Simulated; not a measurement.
## Density-of-states calculation, with input and output: TiMnCuPd (part 1 of 3)

TiMnCuPd (P1, 20 atoms in the cell), computed with DFT PBE, scalar-relativistic, plane waves, PAW, spin-polarised.

The structure was built on a prototype by a generator; it need not be a known phase. It belongs to a series of runs on one base structure; here: elements placed on the fcc lattice at random, relaxed in part. Figures and captions count atoms from 1; the log counts them from 0 in places.

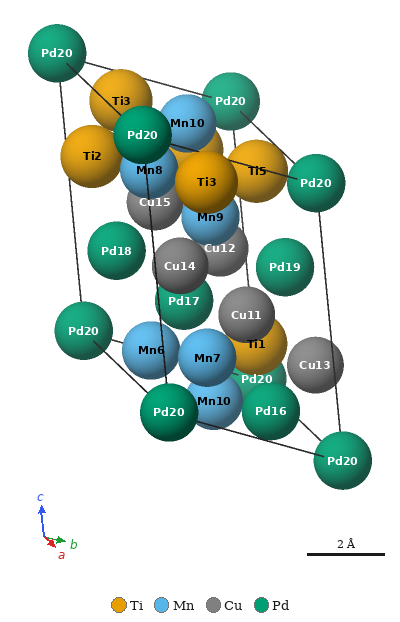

Fig. 1: The input geometry (spheres-only view of the cell of the calculation, set on other vectors, seen slightly off an axis; atoms are numbered from 1 in the order of the input). An atom can appear more than once, as a periodic image.

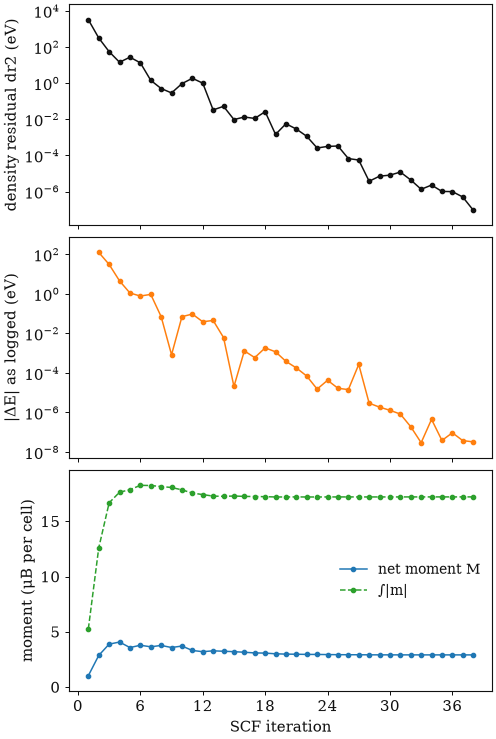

Fig. 2: Convergence of the self-consistent field: density residual dr2, size of the energy change and magnetic moment against the SCF iteration. The residual falls unevenly and jumps up by a factor of two or more 3 times on the way down. The net moment goes from 1.0 to 2.9 μB per cell, with excursions between 1.0 and 4.1 on the way.

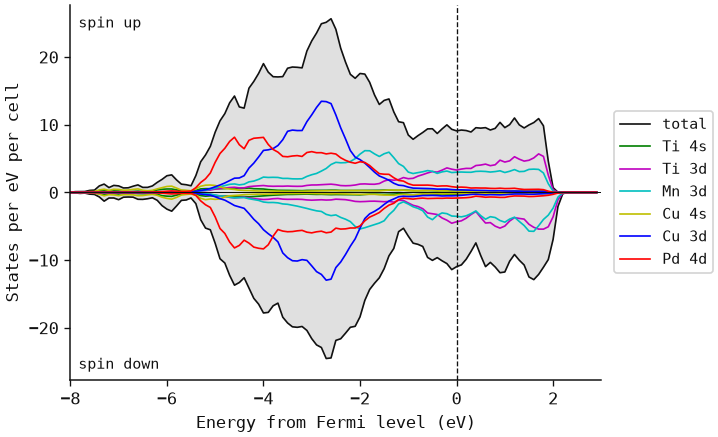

Fig. 3: Density of states (projected on Löwdin-orthogonalised atomic shells), with energies from the Fermi level. There are states at the Fermi level: a metal at this level of theory.

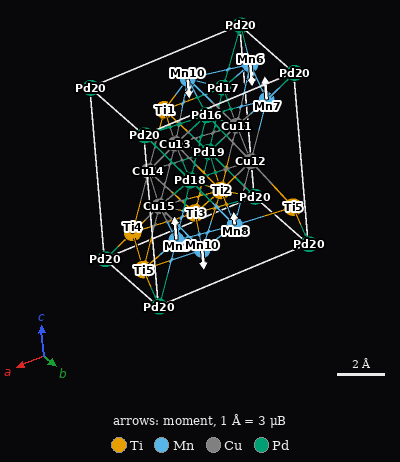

Fig. 4: Magnetic moments of the sites as white arrows (ball-and-stick view of the cell of the calculation, seen at an oblique angle; atoms are numbered from 1 in the order of the input); small moments hardly show. The run is collinear, so the axis drawn is arbitrary. Site moments: Mn7, Mn9 (3.27 μB); Mn6 (−3.04 μB); Mn10 (−2.77 μB); Mn8 (1.91 μB); Ti4 (−0.25 μB); Ti1 (0.23 μB); Ti5 (−0.07 μB). They are counted near the atoms and needn't add up to the moment of the cell.

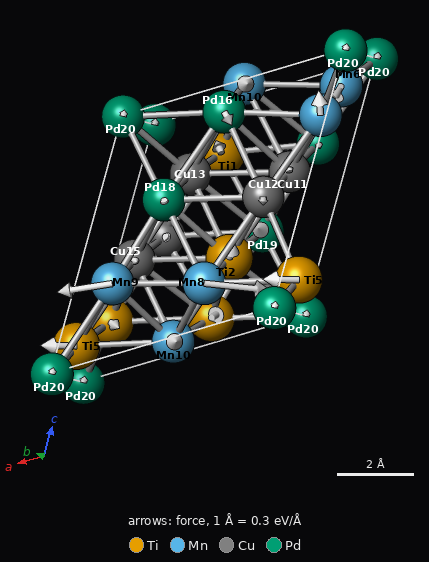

Fig. 5: Forces on the atoms as white arrows (ball-and-stick view of the cell of the calculation, seen at an oblique angle; atoms are numbered from 1 in the order of the input); the smallest are left out. The largest act on Mn8 (0.55 eV/Å); Mn9 (0.46 eV/Å); Ti5 (0.32 eV/Å); Mn6 (0.24 eV/Å), among others. The geometry is not a stationary point of this energy.

The input that produced these results follows, with the program's output.

Input:
```yaml
crystal:
  lattice:
    - [-5.648398, 3.899345, 1.980222]
    - [5.572436, 3.76977, -1.948958]
    - [-1.854295, -3.839015, -5.975814]
  atoms:
    - { symbol: Ti, position: [0.5940627506, 0.1960458598, 0.7767866996] }
    - { symbol: Ti, position: [0.366221566, 0.4839798673, 0.3023309617] }
    - { symbol: Ti, position: [0.4315996474, 0.1328991284, 0.0976674268] }
    - { symbol: Ti, position: [0.8954523082, 0.2859213196, 0.1957785009] }
    - { symbol: Ti, position: [0.9671125181, 0.6608204236, 0.1087476209] }
    - { symbol: Mn, position: [0.0704742264, 0.3664287827, 0.8985715917], spin: -4.0 }
    - { symbol: Mn, position: [0.0817982723, 0.6680269746, 0.7768198657], spin: 4.0 }
    - { symbol: Mn, position: [0.4013084986, 0.807446298, 0.2017651285], spin: 4.0 }
    - { symbol: Mn, position: [0.8283914166, 0.9413502858, 0.3062372617], spin: 4.0 }
    - { symbol: Mn, position: [0.525078297, 0.5004977466, 0.0176950178], spin: -4.0 }
    - { symbol: Cu, position: [0.2018707243, 0.3974979348, 0.5967854108] }
    - { symbol: Cu, position: [0.2401187888, 0.7396667798, 0.4979036094] }
    - { symbol: Cu, position: [0.6581853369, 0.5570914754, 0.7006868191] }
    - { symbol: Cu, position: [0.7493420024, 0.2542523717, 0.4921831364] }
    - { symbol: Cu, position: [0.808746464, 0.5972400583, 0.4034918734] }
    - { symbol: Pd, position: [0.5307552355, 0.8357641289, 0.8995123948] }
    - { symbol: Pd, position: [0.1578647959, 0.0523602455, 0.7064857318] }
    - { symbol: Pd, position: [0.6953276963, 0.9081937098, 0.5985729502] }
    - { symbol: Pd, position: [0.3017534006, 0.1100376262, 0.4009048074] }
    - { symbol: Pd, position: [0.9927707503, 0.9973154452, 0.9946909161] }
basis:
  ecutwfc: 420
kpoints:
  mp_grid: { grid: [3, 3, 4] }
hamiltonian:
  xc: pbe
scf:
  occupations: { method: gaussian, width: 0.1 }
  lower_state_search: "off"
  n_extra_bands: 20
output:
  forces: true
  stress: true
  eigenvalues: true
  populations: true
  dos:
    method: { smearing: { sigma: 0.1, scheme: gaussian } }
    projected: true
    de: 0.02
magnetization:
  spin_polarized: true
```

Command:
```bash
dft run input.yaml --threads 4 --pin off --max-ram 9216MiB --backend cpu --events-out ev --progress --plain --runs-dir out
```

What the program printed:
```
Warning: the band count 180 (scf.n_extra_bands) hosts the net moment |M| = 4.0000 μB (N_el = 320) but caps the reachable moment at 2·n_bands − N_el = 40.0000 μB, below the 204 bands that the automatic rule leaves for it — a moment growing past the seed, or the majority channel's smearing tail, pins there with fewer empty majority states than that count leaves; raise or omit scf.n_extra_bands unless the cap is intended
scf.n_extra_bands = 20 over 160 filled bands (N_el = 320.0): the run solves 180 bands
Engine: dft, x86_64-unknown-linux-gnu
Pseudopotentials: kind: paw
Pseudopotential: Ti, paw, valence charge 12, recommended cutoff 420 eV (normal), Ti.paw
Pseudopotential: Mn, paw, valence charge 15, recommended cutoff 420 eV (normal), Mn.paw
Pseudopotential: Cu, paw, valence charge 19, recommended cutoff 420 eV (normal), Cu.paw
Pseudopotential: Pd, paw, valence charge 18, recommended cutoff 420 eV (normal), Pd.paw
Functional definition: PBE
  parameter kappa = 0.804
  parameter beta = 0.06672455060314922
  exchange = pbe_x(kappa = kappa, mu = beta*pi^2/3)
  correlation = pbe_c(beta = beta)
Crystal: 20 atoms, lattice volume = 284.925 Å³
Basis set: ecut = 420 eV, 5561 PW (Γ), exchange–correlation on 96×96×100 points (8 copies of the dense FFT grid, shifted against one another)
Bands: 180, of which v1, the nominal top of the filled ones, is band 160 counted from 1 (159 counted from 0)
Symmetry: 1 space group operations
Space group: P1 (ITA 1), of the structure as read, at distance tolerance 6.6e-5 Å
Magnetic group: BNS 1.1 (UNI 1), of the structure as read, at distance tolerance 6.6e-5 Å
k-points: 19 of 36 (time reversal used)
Non-local potential: Ti, projectors of the file, l = 0: 3, l = 1: 2, l = 2: 3, l = 3: 1
Non-local potential: Mn, projectors of the file, l = 0: 3, l = 1: 2, l = 2: 3, l = 3: 1
Non-local potential: Cu, projectors of the file, l = 0: 3, l = 1: 2, l = 2: 3, l = 3: 1
Non-local potential: Pd, projectors of the file, l = 0: 2, l = 1: 2, l = 2: 2, l = 3: 1
PAW form: soft (Blöchl's): semilocal exchange-correlation on the pseudo side does not see the compensation charge
PAW one-centre angular grid: Ti, 590 points (default); XC on 64 Gauss nodes
PAW one-centre angular grid: Mn, 590 points (default); XC on 64 Gauss nodes
PAW one-centre angular grid: Cu, 590 points (default); XC on 64 Gauss nodes
PAW one-centre angular grid: Pd, 590 points (default); XC on 64 Gauss nodes
Initial density: superposition of atomic densities (chi_scale 0.1, normalization cell, long waves kept (reshape's long-wave potential 0.04 eV rms))
Starting moments: Σ|m| = 20 μB on 5 of 20 sites
Initial wavefunctions: pseudopotential atomic-orbital guess
Functional: x = pbe(κ = 0.804, μ = 0.2195149727645171), c = pbe(β = 0.06672455060314922)
```

Cost: the PBE single point behind this (20 atoms in its input) took 3.9 min (wall time) on 4 threads of Intel Xeon Platinum 8488C (Sapphire Rapids), with a peak memory of 2.3 GiB. The machine was shared, so the time is rough. The program was a development build.
